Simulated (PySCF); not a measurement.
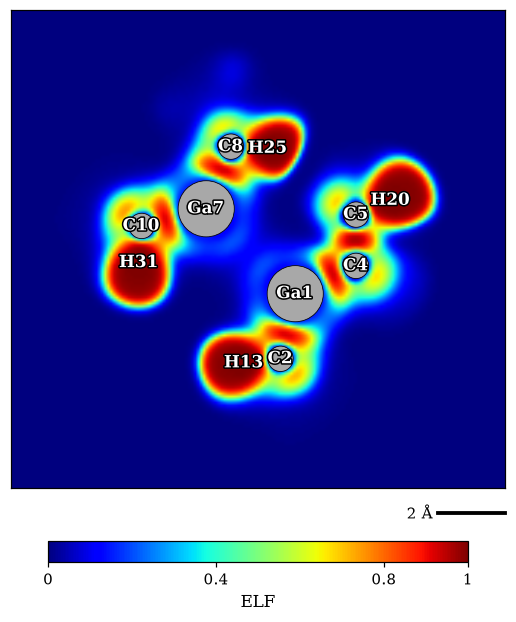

*C₈H₂₄Ga₂P₂ ((Et2Ga-mu-PH2)2). ELF on the plane of atoms C4, C5 and H20. Grey discs cover the atomic cores.*

Geometry: PBE0-D3(BJ)/def2-SVP.

Level of theory: wB97X-D/def2-SVPD, SCF density, gas phase in PySCF.

```xyz
36

Ga    0.7188   -1.1431   -1.5431
C     0.0492   -2.9461   -2.0365
C     1.0393   -4.0617   -1.7167
C     2.3074   -0.2080   -2.2814
C     2.6085    1.1417   -1.6402
P    -1.1223    0.4783   -1.3667
Ga   -0.9291    0.8294    1.0575
C     0.0137    2.5453    1.3979
C     0.5967    2.6352    2.8045
C    -2.5709    0.1813    1.9683
C    -3.7898    1.0606    1.7085
P     0.7658   -0.9400    0.9141
H    -0.9097   -3.1205   -1.5198
H    -0.1874   -2.9345   -3.1147
H     1.9923   -3.9303   -2.2549
H     0.6520   -5.0585   -1.9885
H     1.2837   -4.0942   -0.6418
H     2.1467   -0.0918   -3.3674
H     3.1720   -0.8865   -2.1775
H     3.4936    1.6315   -2.0803
H     2.8011    1.0485   -0.5584
H     1.7671    1.8460   -1.7519
H    -1.0191    1.6357   -2.1790
H    -2.3788   -0.0106   -1.8059
H     0.8066    2.6708    0.6418
H    -0.7045    3.3651    1.2224
H     1.3174    1.8237    3.0004
H    -0.1852    2.5578    3.5778
H     1.1289    3.5858    2.9798
H    -2.3549    0.1259    3.0495
H    -2.7661   -0.8558    1.6470
H    -3.6321    2.0931    2.0609
H    -4.0241    1.1248    0.6327
H    -4.6962    0.6839    2.2126
H     0.4501   -2.1379    1.6043
H     2.0181   -0.6452    1.5102
```

Question: Interpret the plot.

Answer: The plane passes through Ga, C and H nuclei.
C–C (1.52 Å): the ELF peaks at about 0.95 between the atoms (localised, covalent bonding).
C–Ga (1.99 Å): the ELF peaks at about 0.90 in the valence shell of C, 0.7 Å from its nucleus, and is about 0.60 at the midpoint.
C–H (1.10 Å): the ELF climbs to about 1 towards the hydrogen, as it does in any bond to H: an ordinary covalent bond to hydrogen.

Time and hardware: the TDDFT wB97X-D/def2-SVPD run behind this (36 atoms in its input) took 5.6 min of wall time on 2 threads of Intel Xeon 6975P-C, with a peak memory of 4.8 GiB. The host was shared with other jobs.
